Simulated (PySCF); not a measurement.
# C₂H₇NOSi: core binding energies at several levels of theory

How much do the core binding energies of C₂H₇NOSi (`C/C=N/[SiH2]O`) depend on the level of theory, and what does each level cost?

Computed with PySCF 2.14.0, with density-fitted response routines of our own, on a single molecule in the gas phase. Atoms count from 0, in the outputs and in this text.

**1. The molecule as given**

12 atoms, charge 0, multiplicity 1; geometry from: GFN2-xTB. The atoms were then displaced at random by about 0.01 Å, so the start is not that level's minimum.

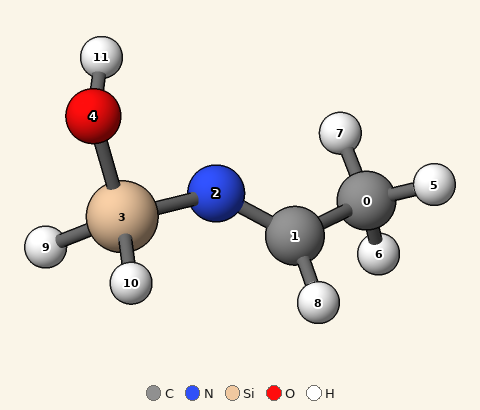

As it starts; carbon grey, nitrogen blue, silicon light orange, oxygen red, hydrogen white, atoms numbered.

**2. Optimising the geometry at PBE0-D3(BJ)/def2-SVP**

The job: settings as JSON, then the geometry in Å.

```
{"job": {"xc": "PBE0", "basis": "def2-SVP", "d3": "d3bj", "grid": 1, "shake": 0.01, "kind": "geom"}, "charge": 0, "multiplicity": 1}
C      2.222910    -0.058470    -0.176390
C      0.852360    -0.183990     0.442980
N     -0.219270    -0.060220    -0.217480
Si    -1.843300    -0.210210     0.156420
O     -2.624090     1.062340    -0.517490
H      2.745590     0.774160     0.310760
H      2.779630    -0.954480    -0.042470
H      2.125180     0.189230    -1.245990
H      0.876230    -0.393080     1.542370
H     -2.247300    -1.472260    -0.481550
H     -2.318850    -0.129060     1.557690
H     -2.309410     1.407780    -1.337870
```

Launch:

```bash
OMP_NUM_THREADS=1 python probes_run.py task.json out
```

One launch serves the whole session: the jobs run in the order shown.

The log of the run:

```text
step   0  E = -499.31839765  max force = 0.041208
step   1  E = -499.32462255  max force = 0.005079
step   2  E = -499.32490832  max force = 0.003178
step   3  E = -499.32491093  max force = 0.002756
step   4  E = -499.32499529  max force = 0.001607
step   5  E = -499.32505792  max force = 0.001040
step   6  E = -499.32512172  max force = 0.001302
step   7  E = -499.32519528  max force = 0.000985
step   8  E = -499.32525824  max force = 0.001080
step   9  E = -499.32528555  max force = 0.001129
step  10  E = -499.32531273  max force = 0.000874
step  11  E = -499.32532945  max force = 0.000441
step  12  E = -499.32533879  max force = 0.000351
optimisation converged
```

It took 86 s on 1 thread of Arm Neoverse N1, shared host; peak memory 0.45 GiB.

The steps of the relaxation:

```tsv
step	energy from step 0 (eV)	largest force component (eV/Å)
0	0.0000	2.1190
1	-0.1694	0.2612
2	-0.1772	0.1634
3	-0.1772	0.1417
4	-0.1795	0.0826
5	-0.1812	0.0535
6	-0.1830	0.0670
7	-0.1850	0.0507
8	-0.1867	0.0555
9	-0.1874	0.0581
10	-0.1882	0.0449
11	-0.1886	0.0227
12	-0.1889	0.0180
```

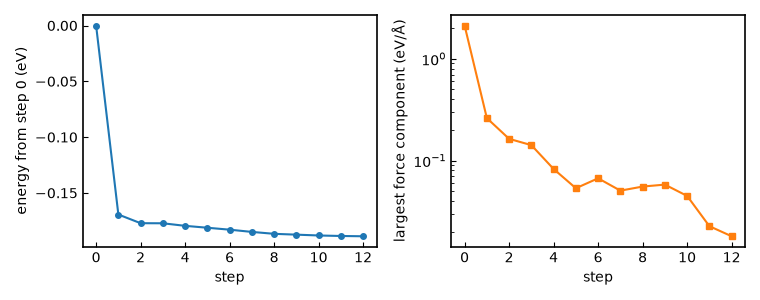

Energy and largest force along the relaxation.

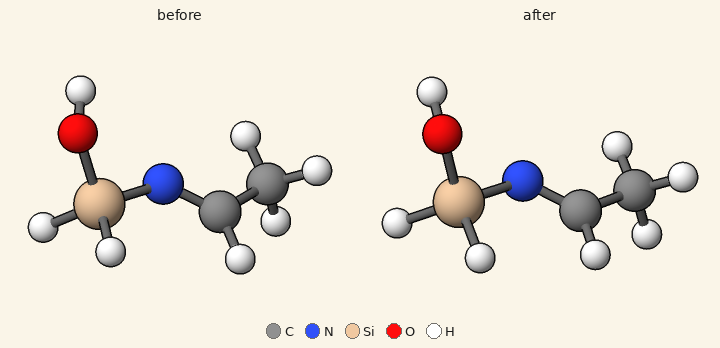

The geometry before (left) and after (right).

Distances of close pairs at the start and the end, largest changes first:

```tsv
bond	before (Å)	after (Å)	change (Å)
N2–Si3	1.673	1.746	+0.073
C0–H6	1.063	1.103	+0.039
Si3–O4	1.638	1.661	+0.023
Si3–H9	1.471	1.493	+0.022
O4–H11	0.944	0.962	+0.018
C0–C1	1.509	1.493	-0.017
Si3–H10	1.482	1.495	+0.013
C0–H5	1.097	1.103	+0.006
```

The end geometry stands in the next job.

```tsv
at the end point	value
point group (found at 0.08 Å tolerance)	C1
rotational constants (GHz, main isotopes)	13.460, 1.736, 1.640
dipole moment (D)	1.84
```

**3. X-ray photoelectron lines: SCAN, X2C**

The job: settings as JSON, then the geometry in Å.

```
{"job": {"kind": "xps"}, "charge": 0, "multiplicity": 1}
C      2.248300    -0.029486    -0.033775
C      0.819711    -0.147879     0.382406
N     -0.149286    -0.124069    -0.431893
Si    -1.833978    -0.229684     0.015138
O     -2.629098     1.139791    -0.484703
H      2.722900     0.826061     0.474888
H      2.809071    -0.927068     0.276042
H      2.321574     0.095363    -1.122006
H      0.669179    -0.262472     1.482277
H     -2.373501    -1.453231    -0.649095
H     -2.041770    -0.295120     1.493859
H     -2.520312     1.373289    -1.411429
```

With the program's defaults for keys left out, this is: delta-SCF UKS SCAN, pcX-2 on the ionised atom, pcseg-1 elsewhere, spin-free X2C.

The log of the run:

```text
ground state, core basis on atom 0 (C), 140 functions
  cycle   1  E = -500.32177703  |g| = 8.06e-01
  cycle   2  E = -499.96674664  |g| = 1.51e+00
  cycle   3  E = -500.44628095  |g| = 1.86e-01
  cycle   4  E = -500.45342886  |g| = 8.51e-02
  cycle   5  E = -500.45486364  |g| = 4.34e-02
  cycle   6  E = -500.45526658  |g| = 8.04e-03
  cycle   7  E = -500.45528374  |g| = 2.09e-03
  cycle   8  E = -500.45528527  |g| = 8.75e-04
  cycle   9  E = -500.45528521  |g| = 1.68e-04
  E(ground) = -500.49859929 Eh
hole in C 1s of atom 0
  cycle   1  E = -489.20226921  |g| = 1.50e+00
  cycle   2  E = -488.41175553  |g| = 1.88e+00
  cycle   3  E = -489.60354881  |g| = 5.76e-01
  cycle   4  E = -489.63088096  |g| = 5.16e-01
  cycle   5  E = -489.75959595  |g| = 5.57e-02
  cycle   6  E = -489.76012440  |g| = 3.99e-02
  cycle   7  E = -489.76069756  |g| = 1.02e-02
  cycle   8  E = -489.76074381  |g| = 2.48e-03
  cycle   9  E = -489.76074805  |g| = 9.98e-04
  cycle  10  E = -489.76075065  |g| = 5.89e-04
  cycle  11  E = -489.76075108  |g| = 3.72e-04
  E(ion) = -489.80282380 Eh   <S^2> = 0.7675   hole on atom = 1.000   binding energy = 291.047 eV
ground state, core basis on atom 1 (C), 140 functions
  cycle   1  E = -500.45916667  |g| = 5.85e-02
  cycle   2  E = -500.45911252  |g| = 2.46e-02
  cycle   3  E = -500.45909328  |g| = 2.67e-02
  cycle   4  E = -500.45923543  |g| = 9.60e-03
  cycle   5  E = -500.45925813  |g| = 4.80e-04
  cycle   6  E = -500.45925813  |g| = 1.37e-04
  E(ground) = -500.50229843 Eh
hole in C 1s of atom 1
  cycle   1  E = -489.14683499  |g| = 1.50e+00
  cycle   2  E = -486.67471674  |g| = 2.43e+00
  cycle   3  E = -489.30135710  |g| = 9.48e-01
  cycle   4  E = -489.62041517  |g| = 4.70e-01
  cycle   5  E = -489.67239376  |g| = 3.21e-01
  cycle   6  E = -489.71600947  |g| = 9.39e-02
  cycle   7  E = -489.72031732  |g| = 2.50e-02
  cycle   8  E = -489.72082469  |g| = 1.19e-02
  cycle   9  E = -489.72107777  |g| = 8.24e-03
  cycle  10  E = -489.72126821  |g| = 5.65e-03
  cycle  11  E = -489.72137617  |g| = 3.10e-03
  cycle  12  E = -489.72139080  |g| = 1.59e-03
  cycle  13  E = -489.72139303  |g| = 5.05e-04
  cycle  14  E = -489.72139404  |g| = 1.98e-04
  E(ion) = -489.76253584 Eh   <S^2> = 0.8670   hole on atom = 1.000   binding energy = 292.244 eV
ground state, core basis on atom 2 (N), 140 functions
  cycle   1  E = -500.47156937  |g| = 7.51e-02
  cycle   2  E = -500.47129274  |g| = 4.28e-02
  cycle   3  E = -500.47092864  |g| = 5.82e-02
  cycle   4  E = -500.47168123  |g| = 8.24e-03
  cycle   5  E = -500.47169810  |g| = 1.09e-03
  cycle   6  E = -500.47169874  |g| = 3.61e-04
  E(ground) = -500.51326513 Eh
hole in N 1s of atom 2
  cycle   1  E = -484.90212778  |g| = 1.86e+00
  cycle   2  E = -483.90933349  |g| = 2.25e+00
  cycle   3  E = -485.50466969  |g| = 5.35e-01
  cycle   4  E = -485.58061232  |g| = 3.16e-01
  cycle   5  E = -485.61928694  |g| = 1.16e-01
  cycle   6  E = -485.62423110  |g| = 2.90e-02
  cycle   7  E = -485.62463817  |g| = 7.18e-03
  cycle   8  E = -485.62466987  |g| = 2.65e-03
  cycle   9  E = -485.62467540  |g| = 1.89e-03
  cycle  10  E = -485.62467906  |g| = 6.08e-04
  cycle  11  E = -485.62467911  |g| = 1.24e-04
  E(ion) = -485.66507367 Eh   <S^2> = 0.7767   hole on atom = 1.000   binding energy = 404.040 eV
ground state, core basis on atom 3 (Si), 151 functions
  cycle   1  E = -500.56129546  |g| = 2.90e-01
  cycle   2  E = -500.56119302  |g| = 5.96e-02
  cycle   3  E = -500.56024542  |g| = 7.95e-02
  cycle   4  E = -500.56153800  |g| = 3.01e-02
  cycle   5  E = -500.56173910  |g| = 3.04e-03
  cycle   6  E = -500.56174086  |g| = 6.91e-04
  cycle   7  E = -500.56173991  |g| = 1.82e-04
  E(ground) = -500.56305212 Eh
hole in Si 1s of atom 3
  cycle   1  E = -431.61927465  |g| = 4.35e+00
  cycle   2  E = -431.62590453  |g| = 2.20e+00
  cycle   3  E = -432.20389741  |g| = 9.18e-01
  cycle   4  E = -432.60132545  |g| = 3.87e-01
  cycle   5  E = -432.65291590  |g| = 1.88e-01
  cycle   6  E = -432.66602962  |g| = 7.24e-02
  cycle   7  E = -432.66830505  |g| = 2.34e-02
  cycle   8  E = -432.66853516  |g| = 1.11e-02
  cycle   9  E = -432.66859189  |g| = 2.78e-03
  cycle  10  E = -432.66859572  |g| = 7.49e-04
  cycle  11  E = -432.66859619  |g| = 1.48e-04
  E(ion) = -432.67703029 Eh   <S^2> = 0.7521   hole on atom = 1.000   binding energy = 1847.273 eV
hole in Si 2p of atom 3
  cycle   1  E = -496.28279626  |g| = 1.24e+00
  cycle   2  E = -496.09601036  |g| = 1.17e+00
  cycle   3  E = -496.52699554  |g| = 3.79e-01
  cycle   4  E = -496.59576620  |g| = 1.25e-01
  cycle   5  E = -496.60079085  |g| = 6.00e-02
  cycle   6  E = -496.60202189  |g| = 2.78e-02
  cycle   7  E = -496.60239276  |g| = 6.57e-03
  cycle   8  E = -496.60240435  |g| = 4.50e-03
  cycle   9  E = -496.60241338  |g| = 6.09e-04
  cycle  10  E = -496.60241390  |g| = 2.08e-04
  E(ion) = -496.61419219 Eh   <S^2> = 0.7519   hole on atom = 1.003   binding energy = 107.454 eV
  2p3/2 = 107.271 eV   2p1/2 = 107.896 eV
ground state, core basis on atom 4 (O), 140 functions
  cycle   1  E = -500.48835849  |g| = 9.89e-02
  cycle   2  E = -500.48791179  |g| = 6.46e-02
  cycle   3  E = -500.48808185  |g| = 5.85e-02
  cycle   4  E = -500.48866461  |g| = 6.39e-03
  cycle   5  E = -500.48867367  |g| = 3.31e-03
  cycle   6  E = -500.48867853  |g| = 3.37e-04
  E(ground) = -500.52894271 Eh
hole in O 1s of atom 4
  cycle   1  E = -479.88789470  |g| = 2.22e+00
  cycle   2  E = -477.88610075  |g| = 2.54e+00
  cycle   3  E = -480.30661685  |g| = 8.98e-01
  cycle   4  E = -480.56683391  |g| = 5.12e-01
  cycle   5  E = -480.66253857  |g| = 2.77e-01
  cycle   6  E = -480.69619315  |g| = 8.71e-02
  cycle   7  E = -480.70028955  |g| = 1.60e-02
  cycle   8  E = -480.70041858  |g| = 4.05e-03
  cycle   9  E = -480.70042603  |g| = 1.74e-03
  cycle  10  E = -480.70042687  |g| = 6.06e-04
  cycle  11  E = -480.70042839  |g| = 1.61e-04
  E(ion) = -480.74088473 Eh   <S^2> = 0.7615   hole on atom = 1.000   binding energy = 538.460 eV
```

Run time: 57 s. Hardware: 1 thread of Arm Neoverse N1, shared host; peak memory 0.52 GiB.

Binding energies by hole, beside the orbital energy of the ground state; the difference holds orbital relaxation and, for a density functional, its self-interaction error:

```tsv
hole	stands for	environment	ΔSCF (eV; 2p as the shell's mean)	−ε (eV)	⟨S²⟩
C1s on C0	C0	methyl carbon	291.05	273.9	0.767
C1s on C1	C1	C=N carbon	292.24 (doubtful)	275.5	0.867
N1s on N2	N2	imine nitrogen	404.04	385.5	0.777
Si1s on Si3	Si3	silicon bonded to N, O, 2 H	1847.27	1793.8	0.752
Si2p on Si3	Si3	silicon bonded to N, O, 2 H	107.48	96.5	0.752
O1s on O4	O4	oxygen bonded to Si, H	538.46	516.6	0.762
```

Doubtful: the ion did not converge, its hole moved, or its ⟨S²⟩ is well above 0.75.

With the spin-orbit splitting: Si3 2p3/2 107.27, 2p1/2 107.90 eV. The table gives each 2p level as the mean over the whole 2p shell (two parts 2p3/2, one part 2p1/2), which differs a little from the single hole in the log.

**4. X-ray photoelectron lines: B3LYP, X2C**

The job, as its differences from that of step 3:

```diff
@@ -1,2 +1,2 @@
-{"job": {"kind": "xps"}, "charge": 0, "multiplicity": 1}
+{"job": {"kind": "xps", "xc": "B3LYP"}, "charge": 0, "multiplicity": 1}
 C      2.248300    -0.029486    -0.033775
```

Method: delta-SCF UKS B3LYP, pcX-2 on the ionised atom, pcseg-1 elsewhere, spin-free X2C.

The log of the run:

```text
ground state, core basis on atom 0 (C), 140 functions
  cycle   1  E = -500.45887105  |g| = 7.98e-01
  cycle   2  E = -500.19478313  |g| = 1.39e+00
  cycle   3  E = -500.58372121  |g| = 1.27e-01
  cycle   4  E = -500.58664774  |g| = 6.87e-02
  cycle   5  E = -500.58761983  |g| = 2.57e-02
  cycle   6  E = -500.58775431  |g| = 4.71e-03
  cycle   7  E = -500.58775861  |g| = 6.81e-04
  cycle   8  E = -500.58775867  |g| = 3.02e-04
  E(ground) = -500.58792942 Eh
hole in C 1s of atom 0
  cycle   1  E = -489.33838144  |g| = 1.51e+00
  cycle   2  E = -488.79372592  |g| = 1.75e+00
  cycle   3  E = -489.80240399  |g| = 4.41e-01
  cycle   4  E = -489.81595005  |g| = 4.00e-01
  cycle   5  E = -489.88765234  |g| = 2.80e-02
  cycle   6  E = -489.88792514  |g| = 1.49e-02
  cycle   7  E = -489.88800597  |g| = 3.69e-03
  cycle   8  E = -489.88801248  |g| = 1.23e-03
  cycle   9  E = -489.88801448  |g| = 5.83e-04
  cycle  10  E = -489.88801385  |g| = 2.30e-04
  E(ion) = -489.88820284 Eh   <S^2> = 0.7596   hole on atom = 1.000   binding energy = 291.154 eV
ground state, core basis on atom 1 (C), 140 functions
  cycle   1  E = -500.59136988  |g| = 4.43e-02
  cycle   2  E = -500.59125777  |g| = 2.93e-02
  cycle   3  E = -500.59130301  |g| = 2.55e-02
  cycle   4  E = -500.59144122  |g| = 6.03e-03
  cycle   5  E = -500.59145112  |g| = 4.68e-04
  E(ground) = -500.59146978 Eh
hole in C 1s of atom 1
  cycle   1  E = -489.28357332  |g| = 1.51e+00
  cycle   2  E = -487.06656579  |g| = 2.34e+00
  cycle   3  E = -489.50357726  |g| = 8.67e-01
  cycle   4  E = -489.77254036  |g| = 4.08e-01
  cycle   5  E = -489.82295579  |g| = 2.30e-01
  cycle   6  E = -489.84376683  |g| = 6.78e-02
  cycle   7  E = -489.84578117  |g| = 1.97e-02
  cycle   8  E = -489.84598911  |g| = 4.94e-03
  cycle   9  E = -489.84603003  |g| = 2.84e-03
  cycle  10  E = -489.84605214  |g| = 1.79e-03
  cycle  11  E = -489.84606455  |g| = 8.40e-04
  cycle  12  E = -489.84606670  |g| = 1.79e-04
  E(ion) = -489.84610772 Eh   <S^2> = 0.7842   hole on atom = 1.000   binding energy = 292.396 eV
ground state, core basis on atom 2 (N), 140 functions
  cycle   1  E = -500.60245493  |g| = 5.71e-02
  cycle   2  E = -500.60191116  |g| = 5.75e-02
  cycle   3  E = -500.60237890  |g| = 3.38e-02
  cycle   4  E = -500.60262218  |g| = 1.83e-03
  cycle   5  E = -500.60262312  |g| = 3.51e-04
  E(ground) = -500.60253661 Eh
hole in N 1s of atom 2
  cycle   1  E = -485.04191114  |g| = 1.87e+00
  cycle   2  E = -484.25842526  |g| = 2.18e+00
  cycle   3  E = -485.68856620  |g| = 4.15e-01
  cycle   4  E = -485.73536510  |g| = 2.23e-01
  cycle   5  E = -485.75452720  |g| = 6.66e-02
  cycle   6  E = -485.75608775  |g| = 1.75e-02
  cycle   7  E = -485.75623198  |g| = 3.26e-03
  cycle   8  E = -485.75624239  |g| = 1.29e-03
  cycle   9  E = -485.75624433  |g| = 8.22e-04
  cycle  10  E = -485.75624511  |g| = 3.21e-04
  E(ion) = -485.75622247 Eh   <S^2> = 0.7646   hole on atom = 1.000   binding energy = 403.989 eV
ground state, core basis on atom 3 (Si), 151 functions
  cycle   1  E = -500.66632087  |g| = 1.69e-01
  cycle   2  E = -500.66640834  |g| = 5.32e-02
  cycle   3  E = -500.66643390  |g| = 4.19e-02
  cycle   4  E = -500.66671234  |g| = 1.85e-02
  cycle   5  E = -500.66678416  |g| = 2.59e-03
  cycle   6  E = -500.66678772  |g| = 2.76e-04
  E(ground) = -500.66680931 Eh
hole in Si 1s of atom 3
  cycle   1  E = -431.76079778  |g| = 4.39e+00
  cycle   2  E = -432.01091639  |g| = 2.06e+00
  cycle   3  E = -432.54970892  |g| = 7.52e-01
  cycle   4  E = -432.78173094  |g| = 3.24e-01
  cycle   5  E = -432.82263074  |g| = 1.08e-01
  cycle   6  E = -432.82701017  |g| = 3.46e-02
  cycle   7  E = -432.82752996  |g| = 9.90e-03
  cycle   8  E = -432.82757033  |g| = 4.52e-03
  cycle   9  E = -432.82757845  |g| = 4.60e-04
  E(ion) = -432.82756733 Eh   <S^2> = 0.7517   hole on atom = 1.000   binding energy = 1846.000 eV
hole in Si 2p of atom 3
  cycle   1  E = -496.39418969  |g| = 1.23e+00
  cycle   2  E = -496.35020255  |g| = 1.05e+00
  cycle   3  E = -496.67625865  |g| = 2.88e-01
  cycle   4  E = -496.71259583  |g| = 9.61e-02
  cycle   5  E = -496.71568190  |g| = 3.86e-02
  cycle   6  E = -496.71624161  |g| = 1.37e-02
  cycle   7  E = -496.71633274  |g| = 2.55e-03
  cycle   8  E = -496.71633514  |g| = 1.13e-03
  cycle   9  E = -496.71633519  |g| = 2.52e-04
  E(ion) = -496.71633155 Eh   <S^2> = 0.7522   hole on atom = 1.002   binding energy = 107.498 eV
  2p3/2 = 107.314 eV   2p1/2 = 107.934 eV
ground state, core basis on atom 4 (O), 140 functions
  cycle   1  E = -500.61976845  |g| = 6.87e-02
  cycle   2  E = -500.61968377  |g| = 3.66e-02
  cycle   3  E = -500.61973094  |g| = 3.40e-02
  cycle   4  E = -500.61992260  |g| = 3.82e-03
  cycle   5  E = -500.61992772  |g| = 1.49e-03
  cycle   6  E = -500.61992866  |g| = 2.05e-04
  E(ground) = -500.61988934 Eh
hole in O 1s of atom 4
  cycle   1  E = -480.03310608  |g| = 2.23e+00
  cycle   2  E = -478.89471608  |g| = 2.42e+00
  cycle   3  E = -480.64223131  |g| = 6.47e-01
  cycle   4  E = -480.73361925  |g| = 4.70e-01
  cycle   5  E = -480.82846956  |g| = 1.50e-01
  cycle   6  E = -480.83746318  |g| = 5.00e-02
  cycle   7  E = -480.83872868  |g| = 6.96e-03
  cycle   8  E = -480.83875530  |g| = 1.79e-03
  cycle   9  E = -480.83875751  |g| = 6.84e-04
  cycle  10  E = -480.83875800  |g| = 3.30e-04
  E(ion) = -480.83875476 Eh   <S^2> = 0.7566   hole on atom = 1.000   binding energy = 538.272 eV
```

Wall time 70 s (1 thread of Arm Neoverse N1, shared host); peak memory 0.55 GiB.

Binding energies by hole, beside the orbital energy of the ground state; the difference holds orbital relaxation and, for a density functional, its self-interaction error:

```tsv
hole	stands for	environment	ΔSCF (eV; 2p as the shell's mean)	−ε (eV)	⟨S²⟩
C1s on C0	C0	methyl carbon	291.15	277.2	0.760
C1s on C1	C1	C=N carbon	292.40	278.8	0.784
N1s on N2	N2	imine nitrogen	403.99	389.3	0.765
Si1s on Si3	Si3	silicon bonded to N, O, 2 H	1846.00	1803.4	0.752
Si2p on Si3	Si3	silicon bonded to N, O, 2 H	107.52	99.2	0.752
O1s on O4	O4	oxygen bonded to Si, H	538.27	520.8	0.757
```

With the spin-orbit splitting: Si3 2p3/2 107.31, 2p1/2 107.93 eV. The table gives each 2p level as the mean over the whole 2p shell (two parts 2p3/2, one part 2p1/2), which differs a little from the single hole in the log.

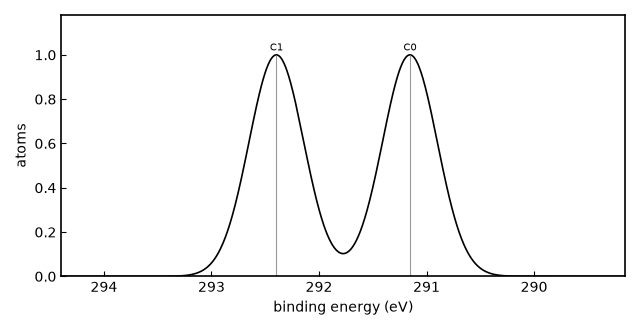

The C1s photoelectron lines, weighted by the number of atoms. Lines are broadened to a width of 0.60 eV (Gaussian).

(Continued in part 2 of 4.)
